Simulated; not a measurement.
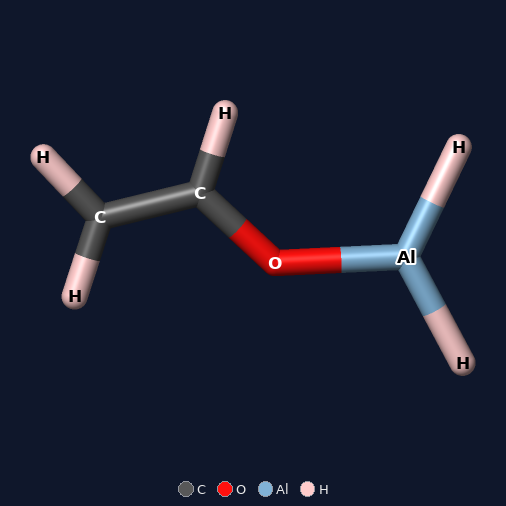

The picture shows the input geometry.

Input file:

```yaml
crystal:
  periodic: [false, false, false]
  atoms:
    - {symbol: C, position_ang: [0.933656, 1.691128, -0.174097]}
    - {symbol: C, position_ang: [0.215754, 0.670598, 0.274798]}
    - {symbol: O, position_ang: [-0.010911, -0.445687, -0.439942]}
    - {symbol: Al, position_ang: [-0.858053, -1.891196, -0.152426]}
    - {symbol: H, position_ang: [1.078558, 2.561262, 0.451078]}
    - {symbol: H, position_ang: [1.381872, 1.673745, -1.159865]}
    - {symbol: H, position_ang: [-0.232873, 0.694790, 1.269168]}
    - {symbol: H, position_ang: [-0.838559, -2.935577, -1.329174]}
    - {symbol: H, position_ang: [-1.580845, -2.065263, 1.243260]}
basis:
  gaussian: {orbitals: "6-31G*"}
hamiltonian: {xc: {name: PBE}}
md: {timestep: 0.5 fs, n_steps: 30, ensemble: nve, temperature: 700, initial_velocities: maxwell_boltzmann, seed: 157}
```

It was started with:

```sh
dft run in.yaml --threads 2 --pin off --events-out ev --progress --plain --max-ram 4352MiB
```

What the program printed (its end):

```
mean field -10789.63463750 eV, -396.5117594513 hartree, gradient 1.2e-5 eV, S^2 0.000000; 1 other end points of the search recorded, 0 dependent functions left out
the calculation of the forces begins
reference -10789.63468080 eV, -396.5117610423 hartree; 19, 19 occupied and 55, 55 virtual orbitals, 893 factors
md step    30: t =    15.00 fs  T =   410.1 K  F+E_penalty+E_count = -10789.63463750 eV  E_kin = 0.371035 eV  conserved = -10789.26360214 eV  (28 SCF iters)
Total energy: -10789.63468080 eV, -396.5117610423 hartree
Atom 0 at     1.033515     1.718590    -0.136272 Å, force    -0.061314    -0.879867     0.418337 eV/Å
Atom 1 at     0.180207     0.727971     0.272449 Å, force    -0.435342    -0.038450    -0.790967 eV/Å
Atom 2 at    -0.107081    -0.373743    -0.541512 Å, force    -0.069509    -0.127201     1.005618 eV/Å
Atom 3 at    -0.832367    -1.968408    -0.104782 Å, force     0.094682     1.362667    -0.825078 eV/Å
Atom 4 at     1.409883     2.475757     0.580618 Å, force    -0.561356    -0.128587    -0.392703 eV/Å
Atom 5 at     1.531741     1.666175    -1.131887 Å, force    -0.236716    -0.126345     0.651210 eV/Å
Atom 6 at    -0.499790     0.773042     1.170614 Å, force     0.973423     0.160835    -0.311628 eV/Å
Atom 7 at    -0.828071    -2.854084    -1.416369 Å, force     0.113599    -0.262884     0.012125 eV/Å
Atom 8 at    -1.733063    -2.217949     1.185584 Å, force     0.182533     0.039831     0.233086 eV/Å
Dipole moment:    -0.005513    -0.162234     0.284179 e Å
```

The run converged.

The run behind this (9 atoms in its input) took 39 s on 2 threads of Arm Neoverse V1. The host was shared with other jobs. The program was a development build.
